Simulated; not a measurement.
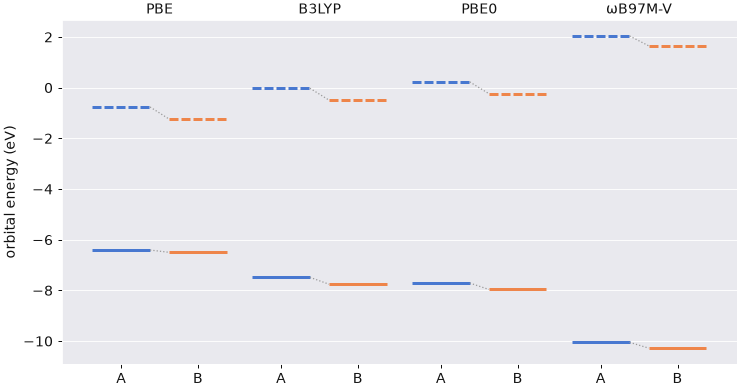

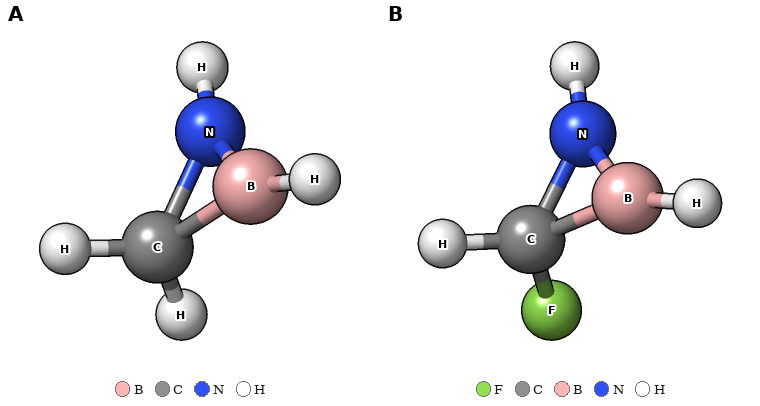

One change: A, CH₄BN (SMILES B1CN1), becomes B, CH₃BFN (SMILES F[C@H]1BN1). H on C is replaced by F. HOMO (solid) and LUMO (dashed) computed in def2-TZVPP at PBE0-D4/def2-TZVP geometries, both minima by their frequencies, gas phase. Empty levels above zero depend strongly on the basis.

Q: What does the change do to HOMO and LUMO?

A: PBE: the HOMO falls by 0.09 eV, the LUMO falls by 0.48 eV, and the separation goes from 5.65 to 5.26 eV. B3LYP: the HOMO falls by 0.27 eV, the LUMO falls by 0.47 eV, and the separation goes from 7.46 to 7.26 eV. PBE0: the HOMO falls by 0.26 eV, the LUMO falls by 0.47 eV, and the separation goes from 7.94 to 7.73 eV. ωB97M-V: the HOMO falls by 0.23 eV, the LUMO falls by 0.39 eV, and the separation goes from 12.09 to 11.93 eV.

Q: Do the functionals agree on the effect?

A: They agree on the direction for both levels; the HOMO shift lies between −0.27 and −0.09 eV and the LUMO shift between −0.48 and −0.39 eV, while the separations themselves differ by up to 6.7 eV between functionals.
